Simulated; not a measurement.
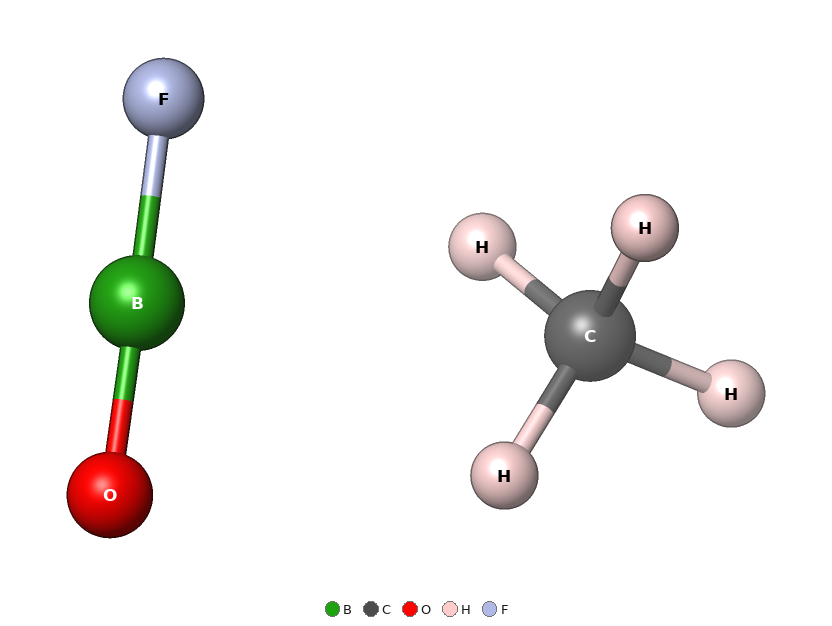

Depth is shown by fading: the farther an atom, the more it takes the colour of the background. The computed structure is the end point of a PBE0-D4/def2-TZVP optimisation.

List the symmetry elements and name the point group.

It has 1 mirror plane, so the point group is Cs. The group has 2 operations. The geometry is achiral, and symmetry allows a dipole moment.

Run time: the PBE0-D4/def2-TZVP run behind this (8 atoms in its input) needed 33 s (wall time) on 2 threads of Arm Neoverse V2. The host was shared, and the program was a development build.
